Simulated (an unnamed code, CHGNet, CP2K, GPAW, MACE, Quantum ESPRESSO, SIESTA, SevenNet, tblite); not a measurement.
# Which run comes nearest? 1T-MgBr2 antidot lattice, bare edges (41 atoms)

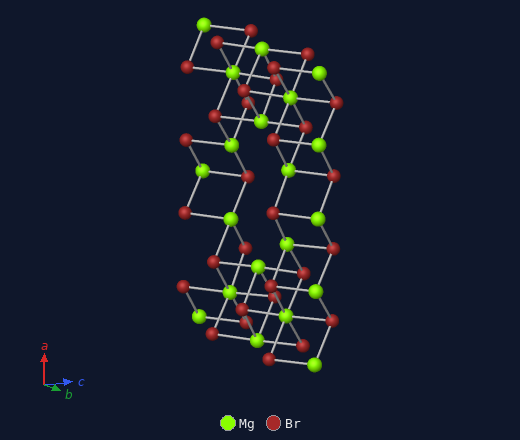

The cell (magnesium green, bromine red). Some periodic images of atoms are drawn too.

The cell holds 41 atoms: 15 Mg and 26 Br. Its edges and angles: a = 15.280 Å, b = 13.233 Å, c = 15.000 Å, α = 90.0°, β = 90.0°, γ = 90.0°. It derives from MgBr2 (1T-MgBr2). 1T-MgBr2 (a = 3.82 Å), rectangular cell with x along the zigzag direction; 4 x 2 cells with a hole of radius 3.5 Å, 12 Å of vacuum; not relaxed, displaced by a Gaussian of 0.02 Å. Then every atom was moved at random, 0.03 Å r.m.s. a Cartesian component. Vacuum lies along c.

Geometry: as built.

The reference, a calculation:

| Item | Value |
| --- | --- |
| method | Kohn-Sham DFT, PBE, PAW, plane waves (unnamed code); cutoff 420 eV, Γ point, fermi-dirac smearing of 0.05 eV; PAW set soft_2 |
| r.m.s. force component | 0.2052 eV/Å |
| longest force | 0.6469 eV/Å |
| SCF cycles | 17 |
| time | 12 s on 8 threads of Arm Neoverse V2, shared host |
| CPU time | 92 s |

Runs, in no order:
A. SIESTA PBE, TZP, shift 0.01 Ry, mesh 500 Ry: Kohn-Sham DFT, PBE, PseudoDojo 0.4.1 norm-conserving pseudopotentials (converted to PSML), numerical atomic orbitals (TZP), diagonalisation
B. tblite GFN1-xTB: GFN1-xTB tight binding, diagonalisation
C. QE PBE, sssp-1.3.0-efficiency, 45/360 Ry: Kohn-Sham DFT, PBE, SSSP efficiency 1.3.0 pseudopotentials, plane waves
D. MACE MP-0b2 small potential: machine-learned interatomic potential MACE MP-0b2 small, trained on PBE(+U) plane-wave data

**Question.** Rank the runs by how far their forces lie from the reference's, least first.

C, A, B, D.

| run | Δ force, r.m.s. (meV/Å) | share of r.m.s. force (%) |
| --- | --- | --- |
| C. QE PBE, sssp-1.3.0-efficiency, 45/360 Ry | 10.6 | 5.15 |
| A. SIESTA PBE, TZP, shift 0.01 Ry, mesh 500 Ry | 83.6 | 40.7 |
| B. tblite GFN1-xTB | 151 | 73.5 |
| D. MACE MP-0b2 small potential | 247 | 120 |

Periodic xTB results under one method name differ between programs and library versions. Machine-learned potentials mimic data converged in k, so the reference's own k-point error enters their differences. The runs have no spin polarisation, so any moments at edges, vacancies or dangling bonds can't form. The electronic-structure runs sample only Γ, in a cell whose shortest periodic width is 13 Å, which is coarse for a cell with partly filled levels.

[Hosts, paths, dates, database ids (printed as entryN), source tags and the programs' standing remarks are cut or masked in the printed files.]

[This study's Quantum ESPRESSO runs used version 7.5.]
